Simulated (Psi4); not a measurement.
# CuNH2 (SMILES [NH2][Cu]) at r2SCAN/6-31G(d) (spherical functions, sweep point 8)

Aim: the vertical singlet–triplet gap of CuNH2 at r2SCAN/6-31G* (spherical functions, sweep point 8), from 2 runs. 

Program for the calculation: Psi4 1.11.

4 further runs of the same task are left out: 4 set aside as unsound or not needed.

## (1) Starting point

CuNH2 has 4 atoms, charge 0, and is taken as a singlet. SMILES: `[NH2][Cu]`. The coordinates come from a PBE0-D4/def2-TZVP relaxation.

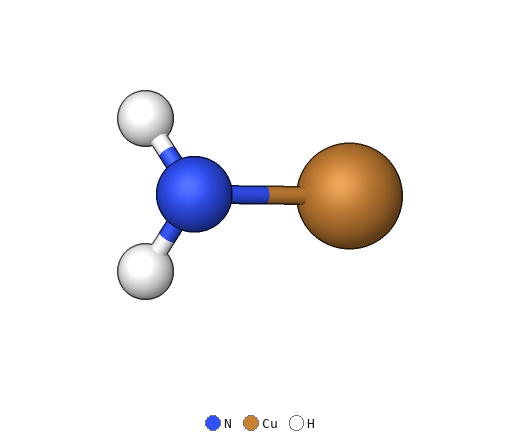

Viewed from a chosen angle; nitrogen blue, copper orange, hydrogen white.

## (2) The energy at r2SCAN/6-31G(d) (spherical functions, sweep point 8)

Contents of cuh2n.dat:

```
memory 1600 mb

molecule {
  0 1
  N     -0.277300     0.250900     0.117500
  Cu     1.383600    -0.301600     0.652600
  H     -0.862400    -0.581500     0.055500
  H     -0.188400     0.571900    -0.845900
  units angstrom
  symmetry c1
}

set basis 6-31G*
set reference rks
set puream true
set scf_type pk
set dft_radial_points 250
set dft_spherical_points 1202

result = energy('r2scan')
```

The run is started by

```
$ psi4 -n 1 cuh2n.dat cuh2n.out
```

cuh2n.out:

```text
[...]
  Running in c1 symmetry.
[...]
  Nuclear repulsion =   79.397725323578655
[...]
  Multiplicity = 1
[...]
  Nalpha       = 19
  Nbeta        = 19
[...]
    Number of basis functions: 52
[...]
   @RKS iter   1: -1693.30235621282873    3.67168e-01   6.19620e-02 ADIIS/DIIS
[...]
   @RKS iter  13: -1696.05891780039951   -3.21143e-09   1.37558e-07 DIIS
[...]
    Orbital Energies [Eh]
    ---------------------
    Doubly Occupied:
       1A   -322.429053     2A    -38.620860     3A    -33.809687
       4A    -33.796513     5A    -33.796252     6A    -14.138414
       7A     -4.215328     8A     -2.714669     9A     -2.684886
      10A     -2.683712    11A     -0.770361    12A     -0.410389
      13A     -0.316648    14A     -0.227252    15A     -0.170291
      16A     -0.169827    17A     -0.155039    18A     -0.147588
      19A     -0.146924
[...]
  @RKS Final Energy: -1696.05891780039951
   => Energetics <=
    Nuclear Repulsion Energy =             79.3977253235786549
    One-Electron Energy =               -2521.4721752966261192
    Two-Electron Energy =                 820.8595867398536257
    DFT Exchange-Correlation Energy =     -74.8440545672054469
    Empirical Dispersion Energy =           0.0000000000000000
    VV10 Nonlocal Energy =                  0.0000000000000000
    Total Energy =                      -1696.0589178003995130
[...]
 Multipole Moments:
 ------------------------------------------------------------------------------------
     Multipole            Electronic (a.u.)      Nuclear  (a.u.)        Total (a.u.)
 ------------------------------------------------------------------------------------
 L = 1.  Multiply by 2.5417464519 to convert [e a0] to [Debye]
 Dipole X            :          5.2200977           -4.5308784            0.6892192
 Dipole Y            :         -1.2926669            0.8489829           -0.4436840
 Dipole Z            :          2.2496526           -2.3019292           -0.0522765
 Magnitude           :                                                    0.8213474
[...]
```

It took 43 s on 1 thread of Intel Xeon 6975P-C (Granite Rapids), shared host; peak memory 1.2 GiB.

## (3) The triplet, same level

Contents of job.in:

```
memory 1.6 GB

molecule {
  0 3
  N     -0.277300     0.250900     0.117500
  Cu     1.383600    -0.301600     0.652600
  H     -0.862400    -0.581500     0.055500
  H     -0.188400     0.571900    -0.845900
  units angstrom
  symmetry c1
}

set {
  basis                6-31G*
  reference            uks
  puream               true
  scf_type             pk
  dft_radial_points    250
  dft_spherical_points 1202
  maxiter              150
}

E, wfn = energy("r2scan", return_wfn=True)
```

The run is started by

```
$ psi4 job.in job.out -n 1
```

job.out:

```text
[...]
  Running in c1 symmetry.
[...]
  Nuclear repulsion =   79.397725323578655
[...]
  Multiplicity = 3
[...]
  Nalpha       = 20
  Nbeta        = 18
[...]
    Number of basis functions: 52
[...]
   @UKS iter   1: -1693.10745676707984    5.62068e-01   6.22672e-02 DIIS/ADIIS
[...]
   @UKS iter  16: -1696.02680469636061   -8.41897e-09   6.69946e-07 DIIS
[...]
   @S^2 Observed:                2.003623464E+00
[...]
    Orbital Energies [Eh]
    ---------------------
    Alpha Occupied:
       1A   -322.518374     2A    -38.723876     3A    -33.918863
       4A    -33.900439     5A    -33.883831     6A    -14.166345
       7A     -4.321142     8A     -2.831777     9A     -2.797384
      10A     -2.765115    11A     -0.807637    12A     -0.441715
      13A     -0.363787    14A     -0.316607    15A     -0.247151
      16A     -0.246594    17A     -0.242948    18A     -0.236607
      19A     -0.231688    20A     -0.146479
    Alpha Virtual:
      21A     -0.020197    22A     -0.016335    23A      0.032943
      24A      0.129926    25A      0.144638    26A      0.180992
[...]
  @UKS Final Energy: -1696.02680469636061
   => Energetics <=
    Nuclear Repulsion Energy =             79.3977253235786549
    One-Electron Energy =               -2518.8862573870887900
    Two-Electron Energy =                 818.2323865028300816
    DFT Exchange-Correlation Energy =     -74.7706591356805603
    Empirical Dispersion Energy =           0.0000000000000000
    VV10 Nonlocal Energy =                  0.0000000000000000
    Total Energy =                      -1696.0268046963606139
[...]
 Multipole Moments:
 ------------------------------------------------------------------------------------
     Multipole            Electronic (a.u.)      Nuclear  (a.u.)        Total (a.u.)
 ------------------------------------------------------------------------------------
 L = 1.  Multiply by 2.5417464519 to convert [e a0] to [Debye]
 Dipole X            :          4.2611073           -4.5308784           -0.2697712
 Dipole Y            :         -1.1243318            0.8489829           -0.2753490
 Dipole Z            :          1.7478467           -2.3019292           -0.5540824
 Magnitude           :                                                    0.6749821
[...]
```

Wall time 76 s (1 thread of Intel Xeon 6975P-C (Granite Rapids), shared host); peak memory 1.2 GiB.

## (4) Summary of results

At r2SCAN/6-31G* (spherical functions, sweep point 8):

| quantity | value |
| --- | --- |
| singlet: total energy | -1696.05892 Eh |
| singlet: dipole moment | 2.09 D |
| singlet: HOMO energy | -4.00 eV |
| singlet: LUMO energy | -2.64 eV |
| singlet: HOMO–LUMO gap | 1.36 eV |
| triplet: total energy | -1696.02680 Eh |
| triplet: dipole moment | 1.72 D |
| triplet: HOMO energy (highest over α and β) | -3.99 eV |
| triplet: ⟨S²⟩ | 2.004 |
| vertical energy of the triplet above the singlet | 0.874 eV |

In words: At this shape the triplet lies 0.87 eV (84.3 kJ/mol) above the singlet.
